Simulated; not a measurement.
**C₂H₁₅AlN₂Si₂: density, localisation and related maps**

The calculation's input:

```
crystal:
  periodic: [false, false, false]
  atoms:
    - {symbol: Al, position_ang: [-0.386788, 0.047861, -0.571990]}
    - {symbol: C, position_ang: [1.439497, 0.399632, -1.672646]}
    - {symbol: C, position_ang: [-1.510657, -1.179542, -1.581680]}
    - {symbol: N, position_ang: [0.044879, -0.240388, 1.177373]}
    - {symbol: Si, position_ang: [-0.201466, 0.953932, 2.387392]}
    - {symbol: Si, position_ang: [0.694195, -1.772798, 1.615531]}
    - {symbol: H, position_ang: [0.445435, 1.392738, -1.413692]}
    - {symbol: N, position_ang: [-0.677966, 1.902855, -0.891011]}
    - {symbol: H, position_ang: [1.629189, -0.654835, -1.415238]}
    - {symbol: H, position_ang: [2.297456, 0.946428, -1.274055]}
    - {symbol: H, position_ang: [1.461289, 0.437701, -2.764050]}
    - {symbol: H, position_ang: [-1.107322, -2.196499, -1.581641]}
    - {symbol: H, position_ang: [-1.616422, -0.874833, -2.627587]}
    - {symbol: H, position_ang: [-2.517001, -1.234932, -1.154127]}
    - {symbol: H, position_ang: [0.387786, 2.267326, 1.985519]}
    - {symbol: H, position_ang: [-1.643606, 1.208599, 2.667931]}
    - {symbol: H, position_ang: [0.446634, 0.529167, 3.660201]}
    - {symbol: H, position_ang: [-0.211436, -2.566347, 2.493949]}
    - {symbol: H, position_ang: [0.915607, -2.553331, 0.362694]}
    - {symbol: H, position_ang: [2.001026, -1.650857, 2.320222]}
    - {symbol: H, position_ang: [-1.385942, 2.228796, -1.534361]}
    - {symbol: H, position_ang: [-0.504488, 2.609326, -0.188533]}
basis:
  gaussian: {orbitals: def2-TZVPP}
hamiltonian: {xc: pbe0, dispersion: d4}
output: {orbitals: {seedname: orbitals}}
```

Launched as:

```sh
dft run in.yaml --threads 4 --pin off --events-out ev --progress --plain --max-ram 63488MiB --backend cuda --devices 0, --max-vram 37GiB
```

A transition-state structure; geometry: PBE0-D4/def2-TZVP.

The calculation used RKS PBE0-D4/def2-TZVPP.

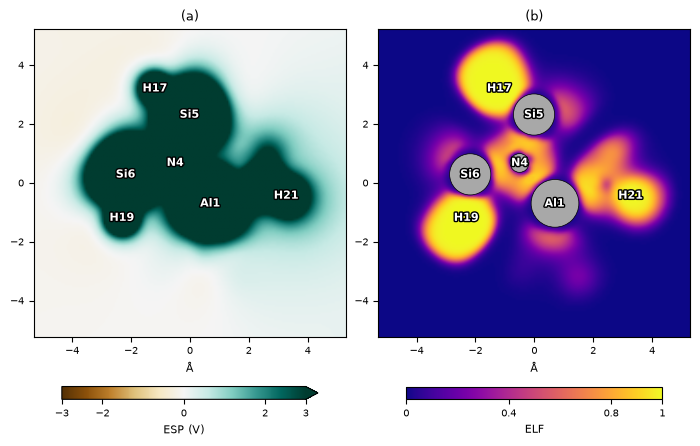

Figure 1. (a) electrostatic potential; (b) ELF on the plane of atoms Si5, N4 and Si6. Grey discs cover the atomic cores in the ELF map.

Question: What does the map show?

Answer: Atoms in the plane: Al, N, Si and H. Si–N (1.72 Å): the ELF peaks at about 0.90 between the atoms (a polar covalent bond). Al–N (1.82 Å): the ELF peaks at about 0.90 between the atoms (a polar covalent bond). The potential has no marked negative region in this plane.

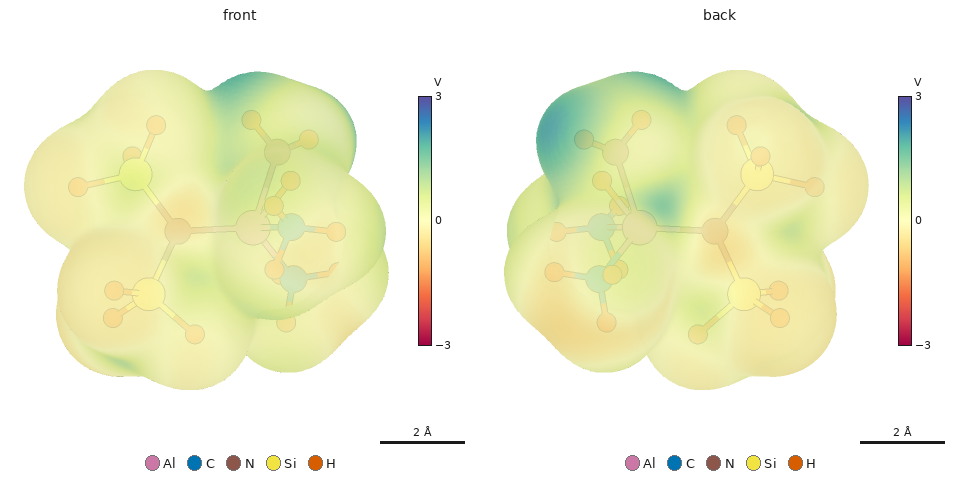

Figure 2. The molecular electrostatic potential painted on the density surface at 0.002 e/bohr³, seen from the front and from behind; red is negative and blue positive.

Question: Describe the electrostatic potential map.

Answer: The most negative region (about −0.5 V, or −12 kcal/mol for a unit charge) lies over C3, the most positive (about +2.0 V, or +46 kcal/mol for a unit charge) over H21.

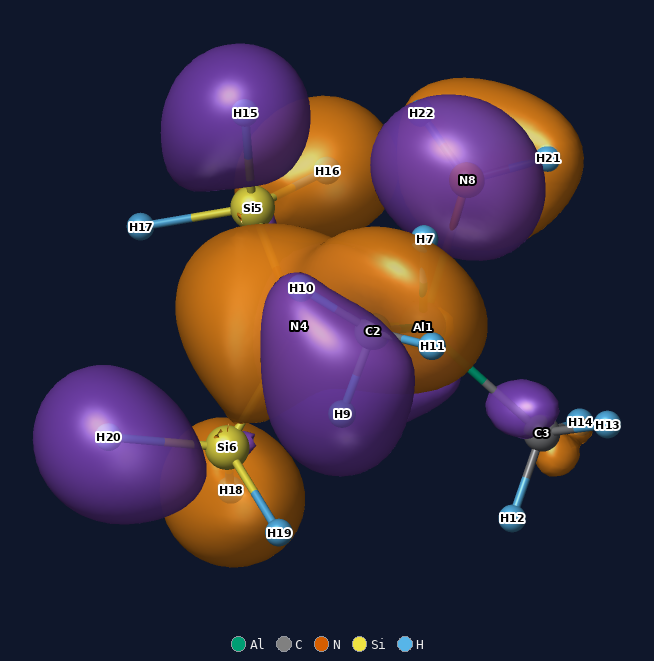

Figure 3. The HOMO−1 at ±0.06 Å⁻³ᐟ² (orange and purple are the two phases), seen at an oblique angle.

Question: Describe this orbital and give its energy.

Answer: It lies mainly on N4 (about 25 %), N8 (about 15 %), C2 (about 10 %), Al1 (about 5 %), Si6 (about 5 %) and Si5 (about 5 %). Its energy is −7.48 eV.

Timing: the PBE0-D4/def2-TZVPP run behind this (22 atoms in its input) took 2.1 s of wall time on one NVIDIA H100 GPU, with 4 threads of AMD EPYC 7R13. The host and GPU were shared, so the time is rough. The program was a development build.
